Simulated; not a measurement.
# Simulated STM of Fe monolayer on Pt(111), started ferromagnetic, part 4 of 4

Wanted: filled- and empty-state images of Fe monolayer on Pt(111), started ferromagnetic.

Plane-wave DFT, PBE, built-in PAW (the session's first sound run).

So far, work function, upper face (eV): step 2 (relaxation, PBE) 4.54; step 3 (band densities for the images, PBE) 4.52; step 4 (another functional: hamiltonian.xc = "lda") 4.84; step 5 (another functional: hamiltonian.xc = "rpbe") 4.38.

## 7. The same run with other settings: kpoints.mp_grid.grid = [15, 30, 1] and accuracy = "medium"

Level of this step: plane-wave DFT, PBE, built-in PAW; Tersoff-Hamann images.

Another changed input: it repeats the earlier run that gave the images with kpoints.mp_grid.grid from [12, 24, 1] to [15, 30, 1] and accuracy to medium; its output block differs too.

Input file input.yaml:

```yaml
crystal:
  lattice:
    - [5.5437171645, 0.0, 0.0]
    - [1.3859292911, 2.4004999479, 0.0]
    - [0.0, 0.0, 26.012913167]
  atoms:
    - { symbol: Pt, position: [0.33333333, 0.66666667, 0.3267607878] }
    - { symbol: Pt, position: [0.83333333, 0.66666667, 0.3267607878] }
    - { symbol: Pt, position: [0.0, 0.0, 0.4137642326] }
    - { symbol: Pt, position: [0.5, 0.0, 0.4137642326] }
    - { symbol: Pt, position: [0.1663062304, 0.3328305351, 0.5035615524] }
    - { symbol: Pt, position: [0.6663062304, 0.3328305351, 0.5035615524] }
    - { symbol: Pt, position: [0.3321606298, 0.6683710021, 0.5957649384] }
    - { symbol: Pt, position: [0.8321606298, 0.6683710021, 0.5957649384] }
    - { symbol: Fe, position: [-0.0011621875, 0.0015771642, 0.6753638743], spin: 3.0 }
    - { symbol: Fe, position: [0.4988378125, 0.0015771642, 0.6753638743], spin: 3.0 }
magnetization:
  spin_polarized: true
kpoints:
  mp_grid: { grid: [15, 30, 1] }
hamiltonian:
  xc: pbe
scf:
  occupations: { method: fermi_dirac, width: 0.05 }
  convergence: { dr2_threshold: 1.0e-09 }
  n_extra_bands: 22
efield:
  axis: 3
  dipole_correction: true
  ramp_position: 0.97
  ramp_width: 0.06
output:
  band_densities: [{ e_range: [-0.7, 0] }, { e_range: [0, 0.7] }]
  write_potential: true
  write_density: true
  volumetric_format: npy
accuracy: medium
```

Run with:

```sh
$ dft run input.yaml --threads 4 --pin off --max-ram 12288MiB --backend cpu --events-out ev --progress --plain --runs-dir out
```

Numbers of over 12 decimals in the logs are rounded to 6 here.

What it wrote:

```text
[...]
Crystal: 10 atoms, lattice volume = 346.172 Å³
Basis set: ecut = 420 eV, 6807 PW (Γ)
Bands: 110, of which v1, the nominal top of the filled ones, is band 88 counted from 1 (87 counted from 0)
Symmetry: 2 space group operations
k-points: 226 of 450 (time reversal used)
[...]
Starting moments: Σ|m| = 6 μB on 2 of 10 sites
[...]
SCF iter   1: F=—  HF=-109144.458136 eV  |F-HF|=—  |Δ(HF+E_count)|=         —  Δρ=3.78e-2 (↑3.40e-2 ↓3.78e-2)  dr2=8.15e1  dr2_m=1.18e-1  M=5.588 μB ∫|m|=5.941 μB  β_m=1.00  ethr=3.10e-3  p=0.000 e·Å  D=9.33e-7 V/Å  ΔV_dip=-0.00 eV  dr2_dipole=2.36e1  V_vac-E_F(+/−)=4.83/4.83 eV  ⟨swp⟩=7.6  Hψ=206590  notcnv=0  defer=938
[...]
SCF iter  18: F=-109142.235647 eV  HF=-109142.235647 eV  |F-HF|=8.29e-10  |Δ(HF+E_count)|=  1.16e-10  Δρ=8.78e-8 (↑5.84e-8 ↓8.78e-8)  dr2=4.55e-10  dr2_m=4.93e-12  M=6.559 μB ∫|m|=7.104 μB  ethr=1.00e-12  p=0.089 e·Å  D=4.64e-2 V/Å  ΔV_dip=-1.21 eV  dr2_dipole=2.34e-10  V_vac-E_F(+/−)=4.52/5.72 eV  ⟨swp⟩=11.6  Hψ=174863  notcnv=0
SCF 1 converged in 18 iterations: F = -109142.235647 eV  dr2 = 4.55e-10
[...]
WARN: The input density's exchange-correlation potential varies sharply where the density is thin. Do not read a vacuum level from v_tot or v_xc, or from such a field of the output density. On a cell that repeats whose density bears no net charge and no dipole along the vacuum's axis use v_es (v_loc + v_h of the components); under efield.dipole_correction with no amplitude use v_es + v_field, which holds any external [...]
SCF converged after 18 iterations
Magnetization: 6.5593 μB (91.2797 up, 84.7203 down)
Absolute magnetization: 7.1042 μB (∫|ρ↑−ρ↓|, with the PAW one-centre terms)
[...]
Per-site moments (μB) at R_I (Å): [(-0.014597, 1.143392), (-0.014597, 1.143392), (-0.023433, 1.143392), (-0.023433, 1.143392), (0.019674, 1.143392), (0.019674, 1.143392), (0.276160, 1.079430), (0.276160, 1.079430), (3.025093, 1.079430), (3.025093, 1.079430)]
Free energy (F): -109142.235647 eV
[...]
Internal energy: -109142.096174 eV  (E = F + TS)
E sigma→0 (E₀):  -109142.165910 eV
Entropy (-TS):   -0.139474 eV (-13.947 meV/atom)
Fermi energy:    6.428124 eV
Dipole field:    D = 0.046338 V/Å  (p = 0.088647 e·Å, saw-weighted, corrected)
Work function:   Φ+ = 4.5171 eV   Φ− = 5.7225 eV
[...]
--- Band table (eV; the first three rows and the last of 452) ---
  k-point 0 ↑: bands = [... 84 lower, 5.7642, 5.7693, 5.9725, 6.1131, 6.2381, 6.3612, 6.3636, 6.5127, ... 18 higher]
  k-point 1 ↑: bands = [... 84 lower, 5.6047, 5.7659, 6.0054, 6.0762, 6.2020, 6.2512, 6.3642, 6.3927, ... 18 higher]
  k-point 2 ↑: bands = [... 84 lower, 5.4701, 5.6916, 5.7700, 5.8706, 6.0669, 6.1590, 6.3698, 6.3941, ... 18 higher]
  k-point 225 ↓: bands = [... 84 lower, 5.8967, 5.8981, 6.3351, 6.3357, 6.3911, 6.3916, 7.0320, 7.0321, ... 18 higher]
--- Band densities, each state counted as filled ---
  window                                       electrons  max residual (eV)  cut levels
  e_range: [-0.7, 0]                 5.424444 + 6.733333             2.9e-6           0
  e_range: [0, 0.7]                  2.382222 + 3.757778             4.9e-4           0
```

Wall time 17 min (4 threads of Arm Neoverse V1, shared host); peak memory 9.1 GiB.

This step gave:

| Property | Result |
| --- | --- |
| energy at zero smearing | -109142.1659 eV |
| total moment | 6.559 μB |
| work function, upper face | 4.517 eV |
| work function, lower face | 5.722 eV |
| dipole along the normal | 0.08865 e·Å |
| decay constant at -0.7 V | 1.200 Å⁻¹ |
| decay constant at +0.7 V | 1.047 Å⁻¹ |
| step between the vacuum levels | -1.205 eV |

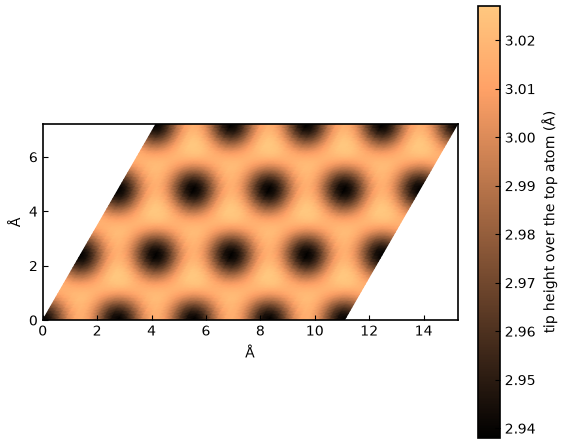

Tip height over the top atom over a1 and a2. Constant current at the density 3.063e-04 e/Å^3, sample bias -0.7 V. The cell is repeated, with its origin at the lower left corner.

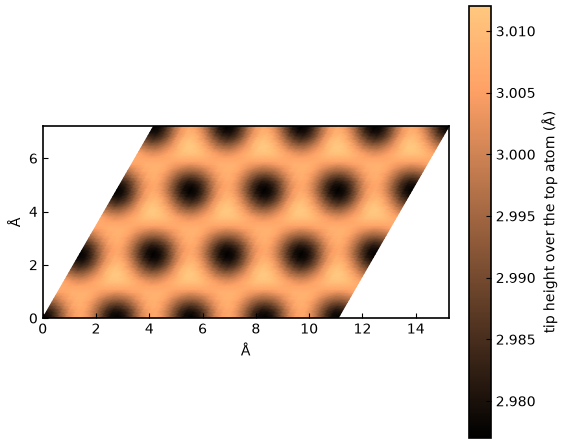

Tip height over the top atom over a1 and a2. Constant current at the density 3.140e-04 e/Å^3, sample bias -0.7 V, tip polarisation 0.4 along the up spin. The cell is repeated, with its origin at the lower left corner.

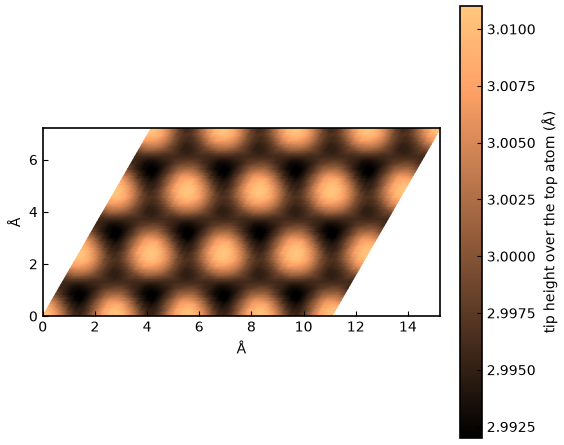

Tip height over the top atom over a1 and a2. Constant current at the density 7.600e-04 e/Å^3, sample bias +0.7 V. The cell is repeated, with its origin at the lower left corner.

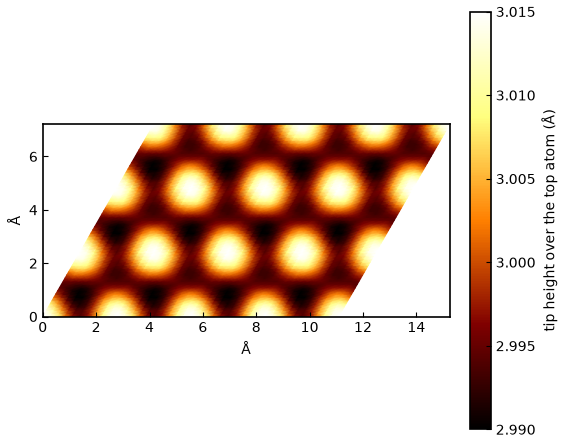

Tip height over the top atom over a1 and a2. Constant current at the density 6.331e-04 e/Å^3, sample bias +0.7 V, tip polarisation 0.4 along the up spin. The cell is repeated, with its origin at the lower left corner.

```tsv
quantity	this run	earlier run	difference
work function, upper face (eV)	4.517	4.523	-0.0057
work function, lower face (eV)	5.722	5.722	7.4e-4
dipole along the normal (e·Å)	0.08865	0.08818	4.7e-4
total moment (μB)	6.559	6.506	0.054
decay constant at -0.7 V (Å⁻¹)	1.200	1.195	0.0049
corrugation at -0.7 V, setpoint from 3 Å (Å)	0.09074	0.08792	0.0028
corrugation at -0.7 V, setpoint from 3 Å, polarised tip (Å)	0.03544	0.03367	0.0018
decay constant at +0.7 V (Å⁻¹)	1.047	1.053	-0.0056
corrugation at +0.7 V, setpoint from 3 Å (Å)	0.01917	0.01783	0.0013
```

What moves beyond 0.01 in its unit (for the dipole 0.5 % and 5e-5 e·Å, for corrugations under 0.1 Å a tenth of their size): total moment (+0.0537 μB) and dipole along the normal (+0.000472 e·Å).

## 8. Results

```yaml
work_function: 4.52 eV
filled_states_sample_bias_minus_0p2_v_setpoint_the_mean_density_at_3_a: corrugation 0.15 Å, highest over Pt
filled_states_sample_bias_minus_0p2_v_setpoint_the_mean_density_at_5_a: corrugation 0.022 Å, highest over Pt
filled_states_sample_bias_minus_0p7_v_setpoint_the_mean_density_at_3_a: corrugation 0.088 Å, highest over Pt
filled_states_sample_bias_minus_0p7_v_setpoint_the_mean_density_at_5_a: corrugation 0.013 Å, highest over Pt
filled_states_sample_bias_minus_1p5_v_setpoint_the_mean_density_at_3_a: corrugation 0.049 Å, highest 1.6 Å off the nearest upper atom (Fe)
filled_states_sample_bias_minus_1p5_v_setpoint_the_mean_density_at_5_a: corrugation 0.0086 Å, too flat to name a site
empty_states_sample_bias_plus_0p2_v_setpoint_the_mean_density_at_3_a: corrugation 0.026 Å, highest over Pt
empty_states_sample_bias_plus_0p2_v_setpoint_the_mean_density_at_5_a: corrugation 0.0042 Å, too flat to name a site
empty_states_sample_bias_plus_0p7_v_setpoint_the_mean_density_at_3_a: corrugation 0.018 Å, highest over Fe
empty_states_sample_bias_plus_0p7_v_setpoint_the_mean_density_at_5_a: corrugation 0.0016 Å, too flat to name a site
empty_states_sample_bias_plus_1p5_v_setpoint_the_mean_density_at_3_a: corrugation 0.051 Å, highest over Fe
empty_states_sample_bias_plus_1p5_v_setpoint_the_mean_density_at_5_a: corrugation 0.0022 Å, too flat to name a site
```

What this shows: The bright spots lie over Pt or, by bias and height, over a site between the upper atoms in the filled states and over Pt or, by bias and height, over Fe in the empty states, with corrugations from 0.0016 to 0.15 Å. Between 3 and 5 Å the density falls as exp(−2κz) with κ from 1.04 to 1.22 Å⁻¹, so the current drops by a factor of 8.0 to 11 per ångström. A spin-polarised tip changes the corrugation; over all biases run the largest change is from 0.15 to 0.079 Å. The Tersoff-Hamann model takes an s-wave tip and leaves out forces between tip and sample. The in-plane cell was held at the value typed in, not relaxed. The magnetic order is the one reached from the typed start; other orders were not compared. Spin-orbit coupling is left out, which matters for the bands of elements this heavy.

[Logs are printed without paths, hosts, clocks, repeated set-up lines and the standing remarks that a program may print on its own settings, such as how far it seeks lower states.]

[Hosts, paths, dates, database ids (printed as entryN), source tags and the programs' standing remarks are cut or masked in the printed files.]
